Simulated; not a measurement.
## 2H-MoTe2 3 layers, 2H (AA'): dipole of the cell against applied field, fitted and tested on a withheld row

System: 2H-MoTe2 3 layers, 2H (AA'), 6 Te and 3 Mo in the cell. Cell as run: a = 3.499, b = 3.499, c = 35.335 Å, angles 90.0, 90.0, 120.0°, 9 atoms. From the study “3-layer 2H-MoTe2 (2H stacking) in a perpendicular field”.

Method: plane-wave DFT, PBE-D3(BJ), built-in PAW; response to a field along the normal, atoms held. The program's warnings: xc potential rough in thin density. Semilocal functionals give gaps that are too small, and excitons are not included. Spin-orbit coupling is left out, which matters for the bands of elements this heavy.

Results; the value marked ? is withheld:

```tsv
applied field (V/Å)	dipole of the cell (e·Å)
-0.4	-0.4448
-0.3	-0.3335
-0.2	-0.2223
-0.1	?
-0.05	-0.0556
0	0.0000
0.05	0.0556
0.1	0.1111
0.2	0.2223
0.3	0.3335
0.4	0.4448
```

Q: What dipole of the cell should the row at applied field = -0.1 V/Å hold? Fit a suitable law to the other rows.

**Law.** In a weak field the induced dipole is proportional to the field, so the points should lie on a straight line whose intercept is the permanent dipole. In symbols, p = c0 + c1 F, with dipole of the cell in e·Å.

**Fit.** Least squares on 10 rows: the means are 0.01 for F and 0.01111 for the value; the sums about the means are Sxx = 0.594 and Sxy = 0.660419. So c1 = Sxy/Sxx = 1.11182 and c0 = 0.01111 − c1 × 0.01 = -8.1650e-6.

```tsv
applied field (V/Å)	computed	fit	computed − fit
-0.4	-0.4448	-0.44474	-0.00006
-0.3	-0.3335	-0.33355	0.00005
-0.2	-0.2223	-0.22237	0.00007
-0.05	-0.0556	-0.05560	0.00000
0	0.0000	-0.00001	0.00001
0.05	0.0556	0.05558	0.00002
0.1	0.1111	0.11117	-0.00007
0.2	0.2223	0.22236	-0.00006
0.3	0.3335	0.33354	-0.00004
0.4	0.4448	0.44472	0.00008
```

The slope, 1.11 e Å²/V, is the response of the cell; times 14.40 eV Å it is a polarisability volume α of 16 Å³. Over the cell's area of 10.6 Å², 4πα/A = 19 Å, which in a slab model is d (1 − 1/ε).

**Prediction.** At applied field = -0.1 V/Å the law predicts -0.11119 e·Å. The computed value is -0.1111 e·Å, 0.00009 above the prediction (0.1 % of it). The row lies between fitted rows, so this is an interpolation. The miss is 1.7 times the rms residual of the fit, 0.00005.

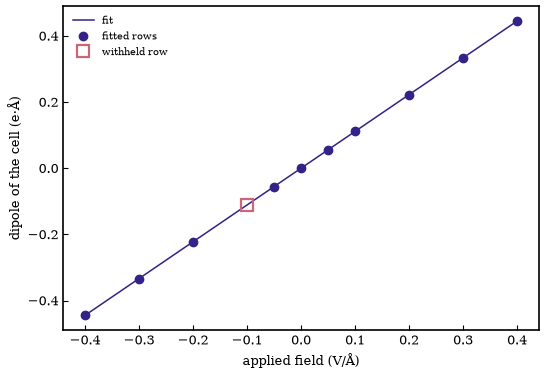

The rows, the fitted law and the withheld row.

Measured cost of this study's runs, whether or not they are used above (PBE-D3(BJ), Te2Mo, 9 atoms, k-mesh 18×18×1, cutoff 420 eV), all on 4 threads of Arm Neoverse V2, shared host:

| run | runs | wall time |
| --- | --- | --- |
| SCF, bands and DOS | 1 | 73 s |
| SCF and bands | 10 | 74 to 85 s each |

[Logs are printed without paths, hosts, clocks, repeated set-up lines and the standing remarks that a program may print on its own settings, such as how far it seeks lower states.]

[Hosts, paths, dates, database ids (printed as entryN), source tags and the programs' standing remarks are cut or masked in the printed files.]

[Maps of the electrostatic potential energy from the program leave out the sawtooth potential of an applied field or a dipole correction, so their vacuum need not be flat; planar profiles and work functions include it.]
